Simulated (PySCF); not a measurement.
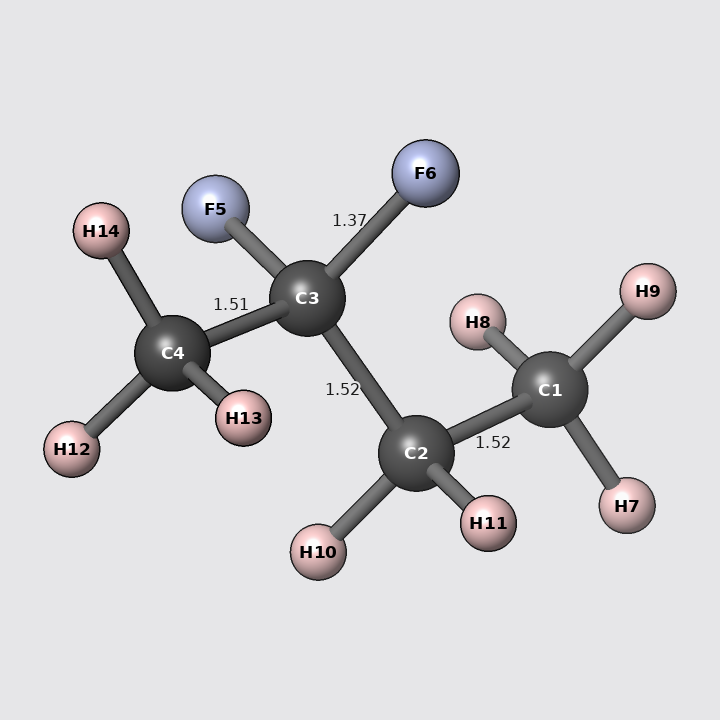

Bond lengths are marked in Å; every bond is drawn as one stick. The geometry was computed by an optimisation with PBE0-D3(BJ)/def2-SVP. No frequency run is at hand to confirm it as a minimum.

Assign a bond order to each marked bond.

C1–C2 single; C2–C3 single; C3–C4 single; C3–F6 single.

Write the SMILES.

CCC(C)(F)F

Cost: the PBE0-D3(BJ)/def2-SVP geometry optimisation behind this (14 atoms in its input) took 22 s (wall time) on one thread (processor not recorded).
